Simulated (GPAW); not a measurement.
# The band structure of SnTe

A single layer of SnTe with a square cell, 3.1 Å from its lowest to its highest nuclei; a = 4.419 Å and b = 4.416 Å in the plane. These bands were computed with LDA in GPAW (a plane-wave cutoff of 450 eV). Dots are the computed points. Zero is the top of the valence band.

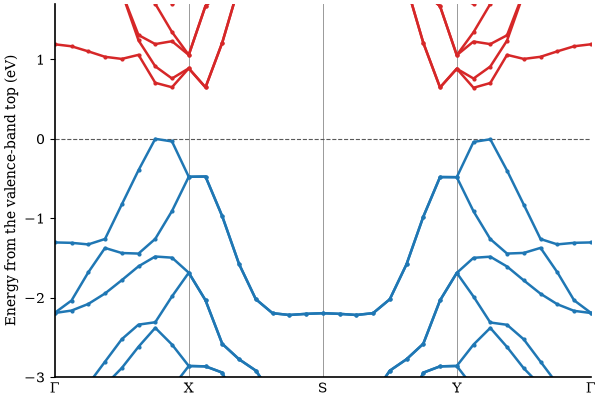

## Exercises

1. Where on the path is the highest filled state?
2. Where is the bottom of the conduction band?
3. Is the gap on this path direct, and how large is it?

## Answers

1. Between X and Γ (about 25 % of the way from X). Another maximum, between Y and Γ (about 25 % of the way from Y), lies only 6 meV lower.
2. Between Y and Γ (about 13 % of the way from Y). Another minimum, between Y and S (about 12 % of the way from Y), lies only 4 meV higher.
3. Indirect, 0.64 eV; the smallest vertical gap is 0.68 eV.

Spin–orbit coupling is left out.

Wall times in the study that this comes from, which may hold more runs than are used here (GPAW, LDA, SnTe, 4 atoms, cutoff 450 eV), all on 16 MPI ranks of AMD EPYC 7R43 (Zen 3), shared host:

| run | k-mesh | wall time |
| --- | --- | --- |
| SCF | 8×8×1 | 13 s |
| bands | – | 14 s |

Each time is that of one step. Some steps read the files of earlier runs, which need not all be listed here.
